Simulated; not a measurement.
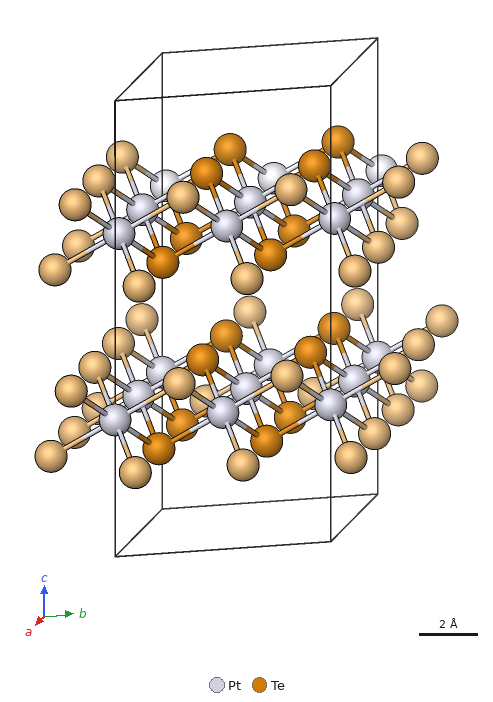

**Figure 1.** The structure as given in the input (ball-and-stick view of the 2 × 2 repeat of the cell, with the vacuum cut short, seen slightly off an axis; neighbours outside the cell are drawn fainter). An atom can appear more than once, as a periodic image. Near neighbours in the periodic cell (some may lie outside the picture): Pt has 6 Te at 2.69 Å; Te has 3 Pt at 2.69 Å.

**Run report: PtTe₂, single-point calculation (part 1 of 2)**

PtTe₂ (slab, 6 atoms in the cell), computed with DFT PBE+D3(BJ), scalar-relativistic, plane waves, PAW, PAW set soft_1, no spin polarisation.

Figures and captions count atoms from 1; the log counts them from 0 in places.

**Input**
```yaml
crystal:
  lattice:
    - [3.9737191314, 0.0, 0.0]
    - [-1.9868595657, 3.4413417153, 0.0]
    - [0.0, 0.0, 23.132510464]
  atoms:
    - { symbol: Pt, position: [0.0, 0.0, 0.2554036504] }
    - { symbol: Te, position: [0.3333333333, 0.6666666667, 0.3162758856] }
    - { symbol: Te, position: [0.6666666667, 0.3333333333, 0.1945314153] }
    - { symbol: Pt, position: [-0.1666666667, 1.0, 0.5383930494] }
    - { symbol: Te, position: [0.1666666667, 1.6666666667, 0.5992652845] }
    - { symbol: Te, position: [0.5, 1.3333333333, 0.4775208142] }
basis:
  ecutwfc: 420
kpoints:
  mp_grid: { grid: [9, 9, 1] }
hamiltonian:
  xc: pbe
  pseudopotentials: { kind: paw, paw: { folder: soft_1 } }
  dispersion: d3bj
scf:
  occupations: { method: gaussian, width: 0.05 }
output:
  forces: true
  eigenvalues: true
  write_density: true
  write_potential: true
  elf: true
  volumetric_format: npy
efield:
  axis: 3
  dipole_correction: true
  ramp_width: 0.04
```

Machine: 1 thread of Arm Neoverse V2, 24 GiB of memory available, shared host.

Launch command:
```bash
dft run input.yaml --threads 1 --pin off --max-ram 3072MiB --backend cpu --events-out ev --progress --plain --runs-dir out
```

**The program's output**
```
Engine: dft, aarch64-unknown-linux-gnu
Pseudopotentials: kind: paw
Pseudopotential: Pt, paw, valence charge 18, recommended cutoff 420 eV (normal), [file]
Pseudopotential: Te, paw, valence charge 16, recommended cutoff 420 eV (normal), [file]
Functional definition: PBE
  parameter kappa = 0.804
  parameter beta = 0.06672455060314922
  exchange = pbe_x(kappa = kappa, mu = beta*pi^2/3)
  correlation = pbe_c(beta = beta)
Crystal: 6 atoms, lattice volume = 316.335 Å³
Basis set: ecut = 420 eV, 6269 PW (Γ), exchange–correlation on 54×54×320 points (8 copies of the dense FFT grid, shifted against one another)
Bands: 60, of which v1, the nominal top of the filled ones, is band 50 counted from 1 (49 counted from 0)
Symmetry: 1 space group operations
k-points: 41 of 81 (time reversal used)
Non-local potential: Pt, projectors of the file, l = 0: 3, l = 1: 2, l = 2: 2, l = 3: 1
Non-local potential: Te, projectors of the file, l = 0: 2, l = 1: 2, l = 2: 2, l = 3: 1
PAW form: soft (Blöchl's): semilocal exchange-correlation on the pseudo side does not see the compensation charge
PAW one-centre angular grid: Pt, 590 points (default); XC on 64 Gauss nodes
PAW one-centre angular grid: Te, 590 points (default); XC on 64 Gauss nodes
Initial density: superposition of atomic densities (neutral atoms: chi_scale 0, normalization atom)
Initial wavefunctions: pseudopotential atomic-orbital guess
Functional: x = pbe(κ = 0.804, μ = 0.2195149727645171), c = pbe(β = 0.06672455060314922)
SCF iter   1: F=—  HF=-52975.053008 eV  |F-HF|=—  |Δ(HF+E_count)|=         —  Δρ=4.01e-2  dr2=4.72e0  ethr=3.10e-3  p=0.000 e·Å  D=9.40e-8 V/Å  ΔV_dip=-0.00 eV  dr2_dipole=3.38e-8  V_vac-E_F(+/−)=4.54/4.54 eV  ⟨swp⟩=10.8  Hψ=11097  notcnv=0  defer=15
efield: sawtooth ramp at fractional position 0.8769 (placed from the atoms, in the widest stretch of the axis that holds none; the zero of the levels goes with the place), width 0.0400; the density the first Hamiltonian is built on has a dipole p = 0.000 e·Å; the dipole correction subtracts the counter field D = 9.40e-8 V/Å, which shifts the + side's vacuum level by -0.00 eV against the − side's; the planar-averaged density in the ramp window peaks in size at 5.9e-6 e/Å³
preconditioner: auto → Resta (q_TF=auto, 2.252 Å⁻¹)  ε∞=3.7  [insulator: Δε(μ)=0.737 eV  Ē_g=8.411 eV  σ=0.050 eV  W_gap=1.00  n_scr=70 (ndim 8)  ℏωp=13.8 eV  f_vac=0.457  D(μ)=0.00/eV (n_scr^D=0)  ε∞_Penn≈3.7  vacuum switching on, ρ_ref=5.1e-3 e/Å³]
SCF iter   2: F=—  HF=-52974.437707 eV  |F-HF|=—  |Δ(HF+E_count)|=   6.15e-1  Δρ=1.60e-2  dr2=1.58e0  ethr=3.10e-3  p=0.000 e·Å  D=2.27e-5 V/Å  ΔV_dip=-0.00 eV  dr2_dipole=1.27e-7  V_vac-E_F(+/−)=4.82/4.82 eV  ⟨swp⟩=3.0  Hψ=5153  notcnv=0  defer=230
SCF iter   3: F=—  HF=-52974.204892 eV  |F-HF|=—  |Δ(HF+E_count)|=   2.33e-1  Δρ=9.76e-3  dr2=1.97e-1  ethr=1.58e-3  p=-0.000 e·Å  D=-1.11e-5 V/Å  ΔV_dip=0.00 eV  dr2_dipole=3.90e-8  V_vac-E_F(+/−)=4.58/4.58 eV  ⟨swp⟩=2.4  Hψ=3321  notcnv=0  defer=209
SCF iter   4: F=—  HF=-52974.178994 eV  |F-HF|=—  |Δ(HF+E_count)|=   2.59e-2  Δρ=1.20e-3  dr2=1.47e-2  ethr=1.97e-4  p=0.000 e·Å  D=9.78e-5 V/Å  ΔV_dip=-0.00 eV  dr2_dipole=2.67e-6  V_vac-E_F(+/−)=4.42/4.42 eV  ⟨swp⟩=2.5  Hψ=3363  notcnv=0  defer=210
SCF iter   5: F=—  HF=-52974.180143 eV  |F-HF|=—  |Δ(HF+E_count)|=   1.15e-3  Δρ=7.86e-4  dr2=2.13e-2  ethr=1.47e-5  p=-0.000 e·Å  D=-1.94e-4 V/Å  ΔV_dip=0.00 eV  dr2_dipole=1.03e-5  V_vac-E_F(+/−)=4.35/4.35 eV  ⟨swp⟩=2.1  Hψ=3164  notcnv=0  defer=210
SCF iter   6: F=—  HF=-52974.179090 eV  |F-HF|=—  |Δ(HF+E_count)|=   1.05e-3  Δρ=2.15e-4  dr2=6.46e-4  ethr=1.47e-5  p=0.000 e·Å  D=1.02e-4 V/Å  ΔV_dip=-0.00 eV  dr2_dipole=2.72e-6  V_vac-E_F(+/−)=4.39/4.39 eV  ⟨swp⟩=2.0  Hψ=2551  notcnv=0  defer=210
SCF iter   7: F=—  HF=-52974.179195 eV  |F-HF|=—  |Δ(HF+E_count)|=   1.05e-4  Δρ=9.83e-5  dr2=6.34e-5  ethr=6.46e-7  p=-0.000 e·Å  D=-2.26e-4 V/Å  ΔV_dip=0.01 eV  dr2_dipole=1.40e-5  V_vac-E_F(+/−)=4.37/4.37 eV  ⟨swp⟩=2.2  Hψ=3085  notcnv=0  defer=210
SCF iter   8: F=—  HF=-52974.179299 eV  |F-HF|=—  |Δ(HF+E_count)|=   1.04e-4  Δρ=7.75e-5  dr2=2.27e-4  ethr=6.34e-8  p=0.001 e·Å  D=7.73e-4 V/Å  ΔV_dip=-0.02 eV  dr2_dipole=1.61e-4  V_vac-E_F(+/−)=4.36/4.38 eV  ⟨swp⟩=2.3  Hψ=3269  notcnv=0  defer=210
SCF iter   9: F=—  HF=-52974.179278 eV  |F-HF|=—  |Δ(HF+E_count)|=   2.04e-5  Δρ=1.72e-5  dr2=4.09e-6  ethr=6.34e-8  p=-0.000 e·Å  D=-7.60e-5 V/Å  ΔV_dip=0.00 eV  dr2_dipole=1.65e-6  V_vac-E_F(+/−)=4.37/4.37 eV  ⟨swp⟩=2.0  Hψ=2820  notcnv=0  defer=210
SCF iter  10: F=—  HF=-52974.179279 eV  |F-HF|=—  |Δ(HF+E_count)|=   4.87e-7  Δρ=4.49e-6  dr2=1.01e-7  ethr=1.00e-10  p=-0.000 e·Å  D=-2.51e-6 V/Å  ΔV_dip=0.00 eV  dr2_dipole=3.47e-9  V_vac-E_F(+/−)=4.37/4.37 eV  ⟨swp⟩=20.3  Hψ=23018  notcnv=0
SCF iter  11: F=-52974.179279 eV  HF=-52974.179279 eV  |F-HF|=7.12e-9  |Δ(HF+E_count)|=   1.80e-7  Δρ=2.40e-6  dr2=2.96e-8  ethr=1.00e-10  p=-0.000 e·Å  D=-1.02e-6 V/Å  ΔV_dip=0.00 eV  dr2_dipole=2.40e-10  V_vac-E_F(+/−)=4.37/4.37 eV  ⟨swp⟩=11.8  Hψ=17370  notcnv=0
SCF 1 converged in 11 iterations: F = -52974.179279 eV  dr2 = 2.96e-8
  greatest PAW one-centre occupation: 1.000 electrons in one spin orbital (limit 2), on the Pt atom at site 0 (counted from 0), in its partial waves of l = 0
```

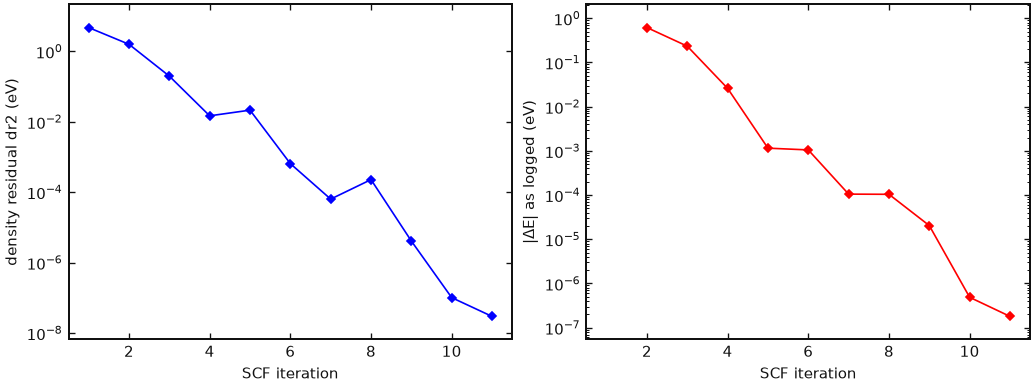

**Figure 2.** Convergence of the self-consistent field: density residual dr2 and size of the energy change against the SCF iteration. The residual comes down, with one marked jump up, by a factor of about 4, at step 8.

```
WARN: The output density's exchange-correlation potential varies sharply where the density is thin. Do not read a vacuum level from v_tot or v_xc, or from such a field of the output density. On a cell that repeats whose density bears no net charge and no dipole along the vacuum's axis use v_es (v_loc + v_h of the components); under efield.dipole_correction with no amplitude use v_es + v_field, which holds any external_charges[].barrier, or the levels of the report's work_function block, which leave it out; under a non-zero efield.amplitude the vacuum is tilted and has no level; on a cell that repeats and bears such a dipole with no correction it is tilted too, and efield.dipole_correction with no amplitude gives each side of its ramp a level where efield: is served; in a cell that repeats whose density bears a net charge (total_charge, or a fill off its count) it is curved and has none; of a slab under crystal.periodic whose density bears no net charge use v_es, which has a level on each side, short of where the two are joined; of another it falls or rises all the way out and has none; of a slab beside external_charges read slab_vacuum_level instead, which it has where they leave it neutral. The grid or the basis barely resolves most such structure, and the values can differ between equally converged runs; as a rule a tighter scf.convergence.dr2_threshold does not remove it. Where the density itself ripples (under the LDA too) a higher basis.ecutwfc lessens it. The files hold the spikes' plane waves up to the density's cutoff. Files: v_tot_of_output_density and the like, and their columns of v_z.tsv (output.write_potential); v_xc_of_output_density and the like, and their columns of v_comp_z.tsv (output.write_potential_components). Measured: with its Gaussian average of σ = 0.25 Å subtracted twice, the exchange-correlation potential is over 0.1 eV at 721 of the grid points where the equally averaged density (valence and model cores) is under 1e-3 e/Å³, and 0.471 eV at the most among them, at an averaged density of 9.8e-8 e/Å³. See output.write_potential in the manual, Limitations
SCF converged after 11 iterations
Free energy (F): -52974.179279 eV
Harris-Foulkes:  -52974.179279 eV  (|F-HF|=7.12e-9)
Internal energy: -52974.179279 eV  (E = F + TS)
E sigma→0 (E₀):  -52974.179279 eV
Fermi energy:    4.001782 eV
Dipole field:    D = 0.000016 V/Å  (p = 0.000027 e·Å, saw-weighted, corrected)
Work function:   Φ+ = 4.3672 eV   Φ− = 4.3675 eV
Levels:          The Fermi level and band energies are counted from a zero that moves with the ramp; work functions are not
--- Per-component energies (eV) ---
  E_band       = -2352.768153
  E_kinetic    = 1882.576839
  E_local      = -71358.237410  (includes V_loc(G=0)·N_el)
  E_nonlocal   = 668.870926
  E_hartree    = 34811.769619
  E_xc         = -954.682696
  E_vxc        = -950.591419  (∫ρ·V_xc dr)
  E_paw        = -37652.494547  (= ΣΔE_a)
  E_vpaw       = -2218.911071  (= ΣTr[D̂ρ^β])
  E_aug_tail   = 0.002505  (compensation charges beyond the density's cutoff)
  E_efield     = 0.000000  (sawtooth field / dipole correction)
  E_vefield    = 0.000000  (∫n·V_field dr)
  E_ewald      = 19630.407271
  E_disp       = -2.391785  (pairwise vdW)
  E_smearing   = -0.000000  (= −TS)
  E_closure    = -0.000000  (closes the sum)
  Σ components = -52974.179279   (vs F -52974.179279, Δ=0.00e0)
--- Forces (eV/Å), atoms counted from 1 ---
  atom   1  Pt     0.01599835    -0.00596893     0.08855268
  atom   2  Te    -0.01724672     0.01017266     0.07940241
  atom   3  Te    -0.01304377     0.00829139    -0.00723876
  atom   4  Pt    -0.01599836     0.00596891    -0.08855281
  atom   5  Te     0.01304374    -0.00829143     0.00724086
  atom   6  Te     0.01724673    -0.01017266    -0.07940965
  max |Σ_I F_I| component: 5.27e-6 eV/Å
--- Band table (eV; the first three rows and the last of 41) ---
```

Time and hardware: the PBE+D3(BJ) single point behind this (6 atoms in its input) took 96 s (wall time) on one thread of Arm Neoverse V2. The machine was shared with other jobs. The program was a development build.
